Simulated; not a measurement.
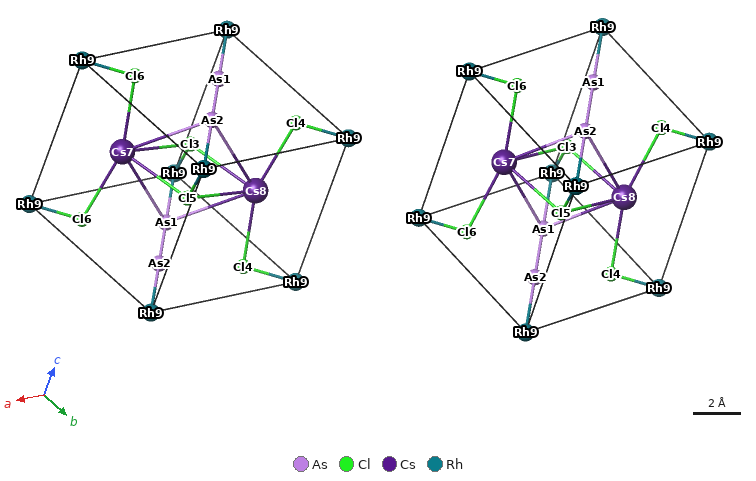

Two geometries of crystalline Cs₂As₂RhCl₄ (a generated structure, set up in I4/mmm), drawn at one scale. One is the start of a relaxation, the other its converged end. The picture is a ball-and-stick view of the cell of the calculation, seen from a free direction.

These are results of DFT, PAW plane waves, PBE, not measurements. Set-up: plane-wave cutoff 420 eV; k-point mesh 6 × 6 × 6; occupations gaussian; smearing width 0.1712 eV; no spin polarisation; cell and atoms relaxed; force threshold 0.03 eV/Å; at most 80 steps.

**Which one is relaxed?**

The left one is the relaxed one. The start is a swapped structure. Over 7 accepted moves (9 points after the start) the energy falls by 265 meV per atom. The largest force component goes from 2.4 to 0.016 eV/Å. Pressure: 4.29 GPa at the start and 0.03 GPa at the end. At 2 points the geometry stayed and the basis and grid were re-selected for the new cell (energy shift of 1.1 meV per atom at most each time). The largest moves relative to the cell, 0.041 Å, are those of As1 and As2. As1 goes along [1 1 0]. By element the largest moves are As 0.041 Å, Cl 0.029 Å. Cs and Rh stay in place. Cell: a = b = c 6.922 → 7.107 Å (+2.7 %), α 112.2° → 106.0°, β 112.2° → 106.0°, γ 104.1° → 116.7°. Volume +7.6 %. Near-neighbour distances that change, for instance: As1–As2 2.599 → 2.193 Å, As1–Cs7 3.947 → 4.347 Å, As1–Rh9 2.959 → 2.631 Å, Cl3–Rh9 2.179 → 2.388 Å. Among the angles between lasting bonds that change: Cs7–Cl3–Cs8 74.8° → 62.2°, Cs7–Cl3–Cs8 102.3° → 113.9°, Cs7–As1–Cs7 155.7° → 159.7°. The space group stays I4/mmm (No. 139). The run took 3.5 min on 2 threads of Arm Neoverse V1, with other jobs on the host, peak memory 0.81 GiB.
